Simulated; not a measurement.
Single-point calculation, with input and output: La₂Pt₆H

System: La₂Pt₆H (slab, 9 atoms in the cell).
Method: DFT, PBE, plane waves, PAW.

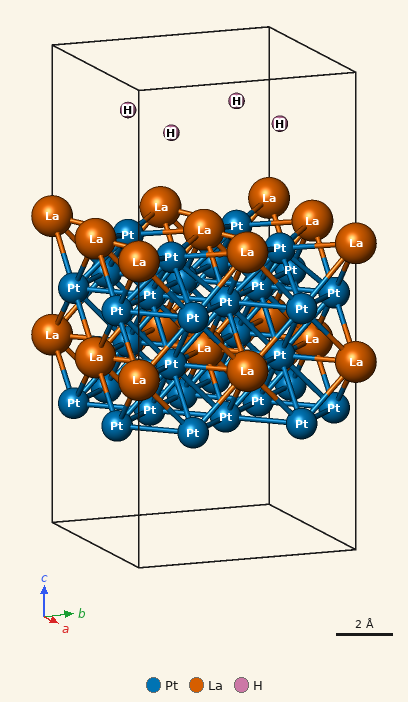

Figure 1. The input geometry (ball-and-stick view of the 2 × 2 repeat of the cell, with the vacuum cut short, seen slightly off an axis).

## Input file
```yaml
crystal:
  lattice:
    - [4.2360015662, 0.0, 0.0]
    - [0.0, 4.2360015662, 0.0]
    - [0.0, 0.0, 25.3540023493]
  atoms:
    - { symbol: Pt, position: [0.5, 0.0, 0.335252789] }
    - { symbol: Pt, position: [0.0, 0.5, 0.335252789] }
    - { symbol: La, position: [0.0, 0.0, 0.4187899266] }
    - { symbol: Pt, position: [0.5, 0.5, 0.4187899266] }
    - { symbol: Pt, position: [0.5, 0.0, 0.5035719766] }
    - { symbol: Pt, position: [0.0, 0.5, 0.5035719766] }
    - { symbol: La, position: [0.0, 0.0, 0.5922923954] }
    - { symbol: Pt, position: [0.5, 0.5, 0.5751424274] }
    - { symbol: H, position: [0.5, 0.5, 0.7573981205] }
basis:
  ecutwfc: 420
kpoints:
  mp_grid: { grid: [0, 7, 1] }
hamiltonian:
  xc: pbe
scf:
  occupations: { method: gaussian, width: 0.1 }
  max_iter: 80
output:
  forces: true
  eigenvalues: true
efield:
  axis: 3
  dipole_correction: true
  ramp_width: 0.04
```

Hardware: 4 threads of Arm Neoverse V1, 24 GiB of memory available, shared host.

Command:
```bash
dft run input.yaml --threads 4 --pin off --max-ram 10240MiB --backend cpu --events-out ev --progress --plain --runs-dir out
```

## Log
```
Error: invalid value for `kpoints.mp_grid.grid`: each dimension must be in 1..=255
```

## What the run reported

```json
{"quantity": "outcome", "value": "refused by the program"}
```

The input was spoiled on purpose: a mesh with a zero or a mesh and a spacing (`kpoints.mp_grid.grid`). The program refused the input: “invalid value for `kpoints.mp_grid.grid`: each dimension must be in 1..=255”

Cost: the run behind this (9 atoms in its input) lasted 0.19 s of wall time on 4 threads of Arm Neoverse V1. The machine was shared, and the program was a development build.
